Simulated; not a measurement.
**TaN: single-point calculation**

System: TaN (disordered cell, 16 atoms in the cell).
Method: DFT PBE, scalar-relativistic, plane waves, PAW, no spin polarisation.

It belongs to a series of runs on one base structure; here: last frame at 4000 K on a finer mesh. Figures and captions count atoms from 1; the log counts them from 0 in places.

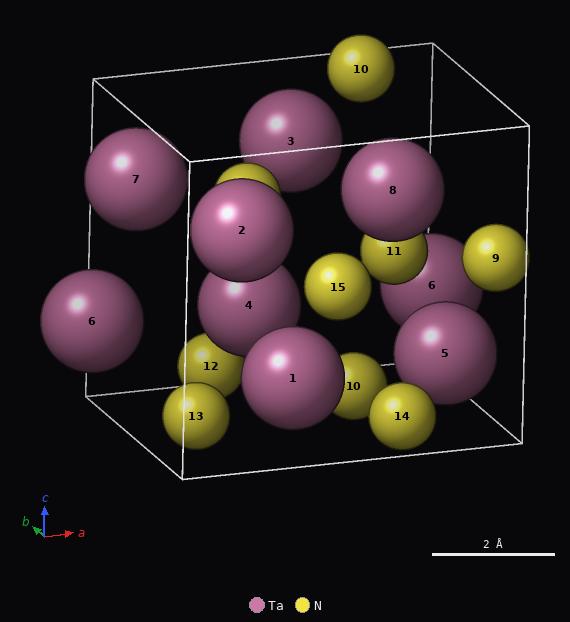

**Figure 1.** The input geometry (spheres-only view of the cell of the calculation, seen slightly off an axis; atoms are numbered from 1 in the order of the input). An atom can appear more than once, as a periodic image.

The input:
```yaml
crystal:
  lattice:
    - [5.915285, 0.140881, 0.044094]
    - [0.140881, 5.647804, -0.219828]
    - [0.044094, -0.219828, 5.519849]
  atoms:
    - { symbol: Ta, position: [0.3821640765, 0.216039453, 0.2196184791] }
    - { symbol: Ta, position: [0.2189654677, 0.2062568202, 0.7058597956] }
    - { symbol: Ta, position: [0.5434575779, 0.8462402954, 0.7843168605] }
    - { symbol: Ta, position: [0.4005198738, 0.7394043539, 0.311439383] }
    - { symbol: Ta, position: [0.8915571289, 0.4257240286, 0.184934923] }
    - { symbol: Ta, position: [0.9846320253, 0.8995001663, 0.2655557274] }
    - { symbol: Ta, position: [0.05972963, 0.7460466162, 0.743351423] }
    - { symbol: Ta, position: [0.7231109218, 0.4199193967, 0.7209549252] }
    - { symbol: "N", position: [0.947874468, 0.1302130625, 0.5564720596] }
    - { symbol: "N", position: [0.6997333708, 0.6898539717, 0.0347135254] }
    - { symbol: "N", position: [0.7920915039, 0.6295858994, 0.4667200819] }
    - { symbol: "N", position: [0.3418886709, 0.9078413614, 0.0807774041] }
    - { symbol: "N", position: [0.1841321157, 0.5073816668, 0.0468073883] }
    - { symbol: "N", position: [0.6931371388, 0.1650758002, 0.0776210163] }
    - { symbol: "N", position: [0.4785831185, 0.1122333823, 0.5241999521] }
    - { symbol: "N", position: [0.3348992055, 0.5602346323, 0.706840484] }
basis:
  ecutwfc: 420
kpoints:
  mp_grid: { grid: [4, 4, 4] }
hamiltonian:
  xc: pbe
scf:
  occupations: { method: fermi_dirac, width: 0.3447 }
output:
  forces: true
  stress: true
  eigenvalues: true
  populations: true
  write_density: true
  write_potential: true
  elf: true
  volumetric_format: npy
```

Run as:
```bash
dft run input.yaml --threads 2 --pin off --max-ram 5120MiB --backend cpu --events-out ev --progress --plain --runs-dir out
```

What the program printed:
```
band count auto-derived: 95 (N_el = 144.0; filled up to band 72; 88 by the electrons, moments and atoms)
Engine: dft, x86_64-unknown-linux-gnu
Pseudopotentials: kind: paw
Pseudopotential: Ta, paw, valence charge 13, recommended cutoff 420 eV (normal), Ta.paw
Pseudopotential: N, paw, valence charge 5, recommended cutoff 420 eV (normal), N.paw
Functional definition: PBE
  parameter kappa = 0.804
  parameter beta = 0.06672455060314922
  exchange = pbe_x(kappa = kappa, mu = beta*pi^2/3)
  correlation = pbe_c(beta = beta)
Crystal: 16 atoms, lattice volume = 184.000 Å³
Basis set: ecut = 420 eV, 3603 PW (Γ), exchange–correlation on 80×80×80 points (8 copies of the dense FFT grid, shifted against one another)
Bands: 95, of which v1, the nominal top of the filled ones, is band 72 counted from 1 (71 counted from 0)
Symmetry: 1 space group operations
Space group: P1 (ITA 1), of the structure as read, at distance tolerance 5.7e-5 Å
k-points: 36 of 64 (time reversal used)
Non-local potential: Ta, projectors of the file, l = 0: 3, l = 1: 2, l = 2: 2, l = 3: 1
Non-local potential: N, projectors of the file, l = 0: 2, l = 1: 2, l = 2: 1
PAW form: soft (Blöchl's): semilocal exchange-correlation on the pseudo side does not see the compensation charge
PAW one-centre angular grid: Ta, 590 points (default); XC on 64 Gauss nodes
PAW one-centre angular grid: N, 110 points (default); XC on 64 Gauss nodes
Initial density: superposition of atomic densities (neutral atoms: chi_scale 0, normalization atom), corrected by the library's trained network
Initial wavefunctions: pseudopotential atomic-orbital guess
Functional: x = pbe(κ = 0.804, μ = 0.2195149727645171), c = pbe(β = 0.06672455060314922)
SCF iter   1: F=—  HF=-82530.885239 eV  |F-HF|=—  |Δ(HF+E_count)|=         —  Δρ=1.18e-2  dr2=3.50e-1  ethr=1.77e-3  ⟨swp⟩=5.0  Hψ=12736  notcnv=0
preconditioner: auto → Kerker (q_TF=auto, 2.619 Å⁻¹)  [metal: Δε(μ)=0.025 eV  Ē_g=9.557 eV  σ=0.345 eV  W_gap=0.02  n_scr=60 (ndim 8)  ℏωp=24.5 eV  f_vac=0.000  D(μ)=6.86/eV (n_scr^D=56)]
SCF iter   2: F=—  HF=-82530.842673 eV  |F-HF|=—  |Δ(HF+E_count)|=   4.26e-2  Δρ=6.30e-3  dr2=8.10e-2  ethr=2.43e-4  ⟨swp⟩=1.0  Hψ=3960  notcnv=0
SCF iter   3: F=—  HF=-82530.830182 eV  |F-HF|=—  |Δ(HF+E_count)|=   1.25e-2  Δρ=2.23e-3  dr2=1.51e-2  ethr=5.62e-5  ⟨swp⟩=3.0  Hψ=5188  notcnv=0
SCF iter   4: F=—  HF=-82530.827886 eV  |F-HF|=—  |Δ(HF+E_count)|=   2.30e-3  Δρ=7.17e-4  dr2=1.19e-3  ethr=1.05e-5  ⟨swp⟩=2.0  Hψ=4323  notcnv=0
SCF iter   5: F=—  HF=-82530.827713 eV  |F-HF|=—  |Δ(HF+E_count)|=   1.72e-4  Δρ=2.74e-4  dr2=1.56e-4  ethr=8.28e-7  ⟨swp⟩=2.0  Hψ=4835  notcnv=0
SCF iter   6: F=—  HF=-82530.827700 eV  |F-HF|=—  |Δ(HF+E_count)|=   1.37e-5  Δρ=8.17e-5  dr2=1.63e-5  ethr=1.08e-7  ⟨swp⟩=2.3  Hψ=5188  notcnv=0
SCF iter   7: F=—  HF=-82530.827703 eV  |F-HF|=—  |Δ(HF+E_count)|=   3.44e-6  Δρ=3.98e-5  dr2=3.74e-6  ethr=1.14e-8  ⟨swp⟩=2.0  Hψ=5126  notcnv=0
SCF iter   8: F=—  HF=-82530.827703 eV  |F-HF|=—  |Δ(HF+E_count)|=   3.61e-7  Δρ=1.24e-5  dr2=4.35e-7  ethr=2.59e-9  ⟨swp⟩=2.0  Hψ=4661  notcnv=0
SCF iter   9: F=-82530.827703 eV  HF=-82530.827703 eV  |F-HF|=4.11e-8  |Δ(HF+E_count)|=   4.07e-8  Δρ=5.24e-6  dr2=7.36e-8  ethr=6.94e-11  ⟨swp⟩=10.9  Hψ=22696  notcnv=0
SCF 1 converged in 9 iterations: F = -82530.827703 eV  dr2 = 7.36e-8
  greatest PAW one-centre occupation: 1.000 electrons in one spin orbital (limit 2), on the Ta atom at site 0 (counted from 0), in its partial waves of l = 0
SCF converged after 9 iterations
Free energy (F): -82530.827703 eV
Harris-Foulkes:  -82530.827703 eV  (|F-HF|=4.11e-8)
Internal energy: -82528.091661 eV  (E = F + TS)
E sigma→0 (E₀):  -82529.459682 eV
Entropy (-TS):   -2.736042 eV (-171.003 meV/atom)
Fermi energy:    18.890051 eV
--- Per-component energies (eV) ---
  E_band       = -603.923889
  E_kinetic    = 4033.739822
  E_local      = -5967.304021  (includes V_loc(G=0)·N_el)
  E_nonlocal   = 502.523949
  E_hartree    = 2080.732685
  E_xc         = -2243.147671
  E_vxc        = -2263.162359  (∫ρ·V_xc dr)
  E_paw        = -68202.763064  (= ΣΔE_a)
  E_vpaw       = -1071.189993  (= ΣTr[D̂ρ^β])
  E_aug_tail   = 0.001935  (compensation charges beyond the density's cutoff)
  E_ewald      = -12731.875295
  E_smearing   = -2.736042  (= −TS)
  E_closure    = 0.000000  (closes the sum)
  Σ components = -82530.827703   (vs F -82530.827703, Δ=0.00e0)
--- Forces (eV/Å), atoms counted from 1 ---
  atom   1  Ta     0.13667700     5.42584249    -1.45059265
  atom   2  Ta    -2.22129795     4.00740432     3.50686285
  atom   3  Ta    -1.02489726     4.22148396    -1.56560354
  atom   4  Ta     4.18834526    -8.15161426     9.00283175
  atom   5  Ta     0.51626404    -3.33378021     0.23280818
  atom   6  Ta    -2.35353802     0.76752635    -1.92587157
  atom   7  Ta    -1.37275466     0.52795162     0.20925444
  atom   8  Ta    -2.70029690    -5.78000449     0.52449782
  atom   9  N     -3.59843441    -0.02007481    -0.26548941
  atom  10  N      3.45271939    -2.03574287     0.79736715
  atom  11  N     -0.04052270     4.26291159     2.15045633
  atom  12  N     -5.51378583     4.20848463    -9.25049517
  atom  13  N      0.50633979    -1.02297965     2.75380599
  atom  14  N      0.80070880    -0.21262372    -1.85223539
  atom  15  N      4.71250409    -2.29498786    -0.33368258
  atom  16  N      4.51185792    -0.56982574    -2.53401140
  max |Σ_I F_I| component: 1.11e-4 eV/Å
--- Stress (GPa, compression-positive) ---
       30.900908      -5.091538      -0.416331
       -5.091538      36.869455      -8.479143
       -0.416331      -8.479144      41.091387
  P = ⅓ Tr σ = 36.2872 GPa (362.872 kbar)
--- Band table (eV; the first three rows and the last of 36) ---
  k-point 0: bands = ["-49.6400", "-49.5274", "-49.4894", "-49.4267", "-49.3651", "-49.3231", "-49.2790", "-49.1268", "-17.1786", "-16.8692", "-16.7273", "-16.6256", "-16.6180", "-16.5331", "-16.5019", "-16.4325", "-16.3795", "-16.3444", "-16.2572", "-16.2180", "-16.0910", "-15.9957", "-15.9586", "-15.8815", "-15.8629", "-15.8298", "-15.7524", "-15.7254", "-15.6422", "-15.6108", "-15.5417", "-15.4585", "1.2738", "2.8307", "2.8746", "3.1779", "3.5186", "3.7499", "3.9793", "4.3137", "10.2118", "10.6537", "10.7534", "11.2435", "11.5110", "11.7316", "11.9954", "12.0500", "12.3094", "12.5018", "12.7640", "12.9917", "13.1339", "13.4423", "13.6650", "13.7156", "13.9051", "14.2375", "14.3859", "14.5668", "14.6990", "15.2729", "15.5336", "16.1127", "16.6734", "17.0253", "17.2481", "17.4606", "17.8258", "18.0016", "18.5163", "18.6562", "18.9528", "19.1334", "19.4961", "19.8346", "20.2034", "20.4587", "20.5415", "20.7173", "20.9670", "21.1733", "21.4941", "21.5262", "21.8323", "22.1752", "22.3847", "22.5290", "22.6860", "22.7652", "22.9543", "23.2649", "23.4976", "23.5918", "23.9023"]
  k-point 1: bands = ["-49.6388", "-49.5225", "-49.4945", "-49.4277", "-49.3618", "-49.3240", "-49.2806", "-49.1278", "-17.1551", "-16.8668", "-16.6649", "-16.6422", "-16.6145", "-16.5391", "-16.4965", "-16.4129", "-16.3649", "-16.2972", "-16.2252", "-16.1824", "-16.0987", "-16.0335", "-15.9778", "-15.9125", "-15.8741", "-15.8667", "-15.7800", "-15.7607", "-15.6628", "-15.6291", "-15.5414", "-15.4576", "1.5400", "2.7433", "2.8585", "3.0472", "3.3722", "3.7803", "4.0417", "4.3065", "10.3958", "10.5779", "10.9800", "11.1539", "11.5360", "11.7028", "11.9854", "12.1535", "12.2737", "12.4566", "12.6521", "13.0586", "13.2127", "13.2826", "13.5678", "13.6906", "13.9199", "14.2340", "14.3492", "14.5296", "14.7667", "15.0865", "15.4846", "16.1416", "16.4788", "17.0337", "17.4025", "17.5182", "17.8781", "18.2230", "18.4610", "18.7391", "19.0348", "19.3056", "19.6261", "19.8298", "20.1815", "20.3310", "20.5382", "20.7379", "20.8809", "21.1462", "21.4289", "21.6877", "21.8776", "22.0600", "22.1308", "22.4703", "22.7278", "22.9837", "23.0456", "23.2119", "23.4084", "23.5563", "23.8285"]
  k-point 2: bands = ["-49.6375", "-49.5141", "-49.5031", "-49.4287", "-49.3580", "-49.3254", "-49.2822", "-49.1288", "-17.1309", "-16.8672", "-16.6501", "-16.6293", "-16.5954", "-16.5020", "-16.4546", "-16.4136", "-16.3832", "-16.2913", "-16.1765", "-16.1249", "-16.0673", "-16.0443", "-16.0049", "-15.9969", "-15.9562", "-15.8616", "-15.8169", "-15.7824", "-15.6920", "-15.6381", "-15.5407", "-15.4568", "2.0571", "2.3966", "2.7983", "2.8558", "3.3576", "3.8098", "4.0935", "4.2957", "10.4675", "10.7651", "10.9230", "11.2626", "11.5960", "11.8193", "11.8702", "12.0515", "12.1232", "12.5004", "12.6441", "13.0802", "13.1697", "13.3380", "13.4730", "13.6222", "13.8834", "14.3520", "14.4246", "14.4808", "14.5962", "15.0135", "15.4605", "15.8069", "16.4691", "17.2168", "17.5171", "17.7066", "17.9580", "18.2569", "18.4223", "18.8830", "19.0840", "19.4197", "19.7247", "19.8811", "20.1683", "20.3808", "20.5232", "20.6990", "20.9040", "21.0278", "21.3236", "21.6003", "21.8734", "21.9780", "22.1932", "22.4198", "22.7167", "22.8480", "23.0093", "23.4544", "23.5787", "23.6530", "23.7251"]
  k-point 35: bands = ["-49.6359", "-49.5102", "-49.4997", "-49.4350", "-49.3473", "-49.3278", "-49.2928", "-49.1294", "-17.0271", "-16.7932", "-16.5751", "-16.5170", "-16.5033", "-16.4954", "-16.4227", "-16.3861", "-16.3344", "-16.2824", "-16.2134", "-16.1889", "-16.1062", "-16.0948", "-16.0256", "-15.9910", "-15.9850", "-15.9268", "-15.8969", "-15.8251", "-15.8104", "-15.6797", "-15.5731", "-15.4955", "2.4673", "2.5488", "2.7686", "3.0263", "3.2997", "3.5380", "3.9809", "4.1004", "10.6148", "10.8244", "11.0802", "11.4817", "11.5189", "11.6837", "11.7517", "12.0422", "12.3529", "12.6087", "12.6967", "12.9417", "13.2018", "13.4208", "13.5756", "13.7667", "13.9659", "14.0594", "14.2115", "14.3763", "14.6593", "14.9381", "15.1063", "16.1199", "16.6578", "17.2422", "17.2896", "17.5628", "17.7374", "18.1004", "18.4144", "18.7502", "19.0567", "19.2322", "19.5431", "19.9114", "20.1577", "20.5063", "20.5798", "20.8054", "21.1234", "21.2929", "21.5461", "21.8026", "21.8237", "22.0214", "22.2041", "22.2202", "22.8124", "22.9087", "23.1472", "23.2484", "23.4151", "23.4845", "23.7493"]
--- Löwdin populations: 16 sites ---
  site symbol       q [e]
     0     Ta     12.2483
     1     Ta     12.3391
     2     Ta     12.2723
     3     Ta     12.3094
     4     Ta     12.1756
     5     Ta     12.3502
     6     Ta     12.4014
     7     Ta     12.2157
     8      N      5.6125
     9      N      5.6575
    10      N      5.6540
    11      N      5.4483
    12      N      5.6699
    13      N      5.7109
    14      N      5.6221
    15      N      5.5801
  spilling = 0.005088 (of n_electrons = 144.000000)
```

File populations.tsv:
```
# site	symbol	l	j	q
# orbitals = lowdin
# n_electrons = 144.000000
# spilling = 0.005088
0	Ta	0_5S	-	1.946402
0	Ta	0_6S	-	0.574475
0	Ta	1_5P	-	5.962262
0	Ta	2_5D	-	3.765142
1	Ta	0_5S	-	1.945288
1	Ta	0_6S	-	0.603312
1	Ta	1_5P	-	5.960783
1	Ta	2_5D	-	3.829674
2	Ta	0_5S	-	1.941036
2	Ta	0_6S	-	0.528705
2	Ta	1_5P	-	5.965422
2	Ta	2_5D	-	3.837090
3	Ta	0_5S	-	1.937569
3	Ta	0_6S	-	0.563745
3	Ta	1_5P	-	5.949788
3	Ta	2_5D	-	3.858314
4	Ta	0_5S	-	1.945899
4	Ta	0_6S	-	0.558560
4	Ta	1_5P	-	5.965418
4	Ta	2_5D	-	3.705755
5	Ta	0_5S	-	1.950649
5	Ta	0_6S	-	0.586423
5	Ta	1_5P	-	5.972292
5	Ta	2_5D	-	3.840876
6	Ta	0_5S	-	1.950427
6	Ta	0_6S	-	0.631753
6	Ta	1_5P	-	5.967503
6	Ta	2_5D	-	3.851674
7	Ta	0_5S	-	1.950938
7	Ta	0_6S	-	0.544095
7	Ta	1_5P	-	5.974033
7	Ta	2_5D	-	3.746649
8	N	0_2S	-	1.511089
8	N	1_2P	-	4.101445
9	N	0_2S	-	1.515678
9	N	1_2P	-	4.141781
10	N	0_2S	-	1.483806
10	N	1_2P	-	4.170244
11	N	0_2S	-	1.408387
11	N	1_2P	-	4.039940
12	N	0_2S	-	1.569461
12	N	1_2P	-	4.100402
13	N	0_2S	-	1.574000
13	N	1_2P	-	4.136931
14	N	0_2S	-	1.484133
14	N	1_2P	-	4.138004
15	N	0_2S	-	1.521547
15	N	1_2P	-	4.058508
```

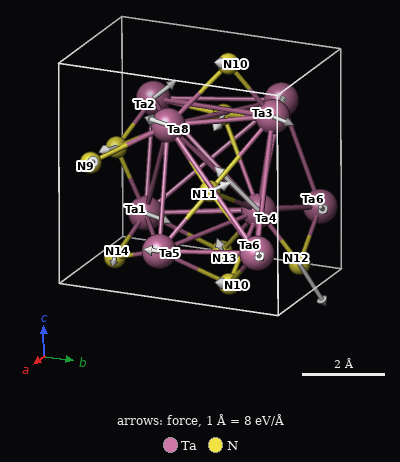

**Figure 2.** Forces on the atoms as white arrows (ball-and-stick view of the cell of the calculation, seen slightly off an axis; atoms are numbered from 1 in the order of the input). The largest act on Ta4 (12.85 eV/Å); N12 (11.56 eV/Å); Ta8 (6.40 eV/Å); Ta2 (5.77 eV/Å), among others. The geometry is not a stationary point of this energy.

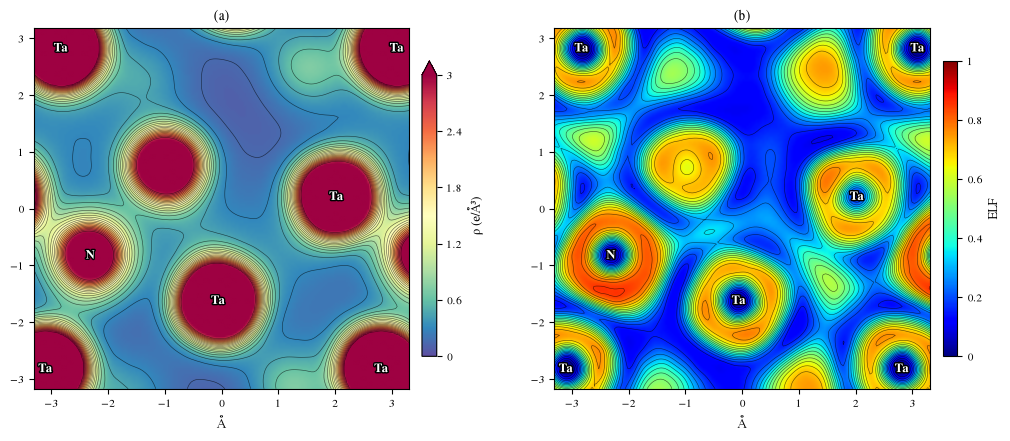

**Figure 3.** (a) valence charge density (pseudo); (b) electron localisation function on the (001) plane of the calculation cell. The section cuts through Ta and N sites. Ta–Ta (2.78 Å): ρ is about 0.39 e/Å³ halfway; the ELF is about 0.40 at the midpoint; no shared electron pair. Ta–Ta (2.83 Å): ρ is about 0.34 e/Å³ halfway; the ELF is about 0.35 at the midpoint (no localised pair between them). Away from the nuclei the density in this plane falls to 0.1 e/Å³ at its lowest. The ELF has a maximum of about 0.60 in the space between the atoms. The strong features right at Ta lie inside the PAW spheres (semicore, d or f shells) and say nothing about bonding. The fields are those of the smooth PAW valence density.

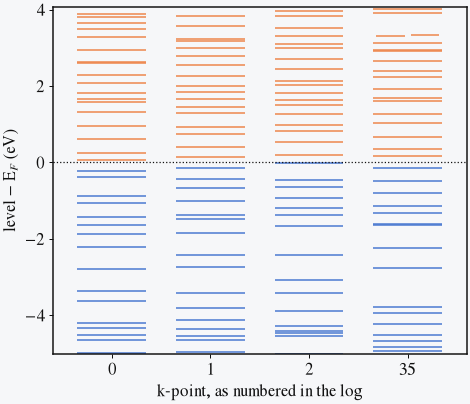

**Figure 4.** Kohn–Sham levels near the Fermi level (dotted) at the few k-points that the log prints; levels within 0.02 eV of each other stand side by side. The system is metallic on the full mesh.

Key numbers:

| quantity | value |
| --- | --- |
| outcome | converged |
| electrons treated | 144 |
| free energy | −82530.8277 eV |
| Fermi energy | 18.890 eV |
| gap on the k-point mesh | none (metallic) |
| pressure | 36.29 GPa |
| largest force (length of the vector) | 12.847 eV/Å |
| hardware | 2 threads of AMD EPYC (Zen 3), 189 GiB of memory available, shared host |
| wall time | 1.8 min (CPU time 3.3 min) |
| peak memory | 0.76 GiB |

Remarks:

Spin–orbit coupling is left out, which matters for Ta.
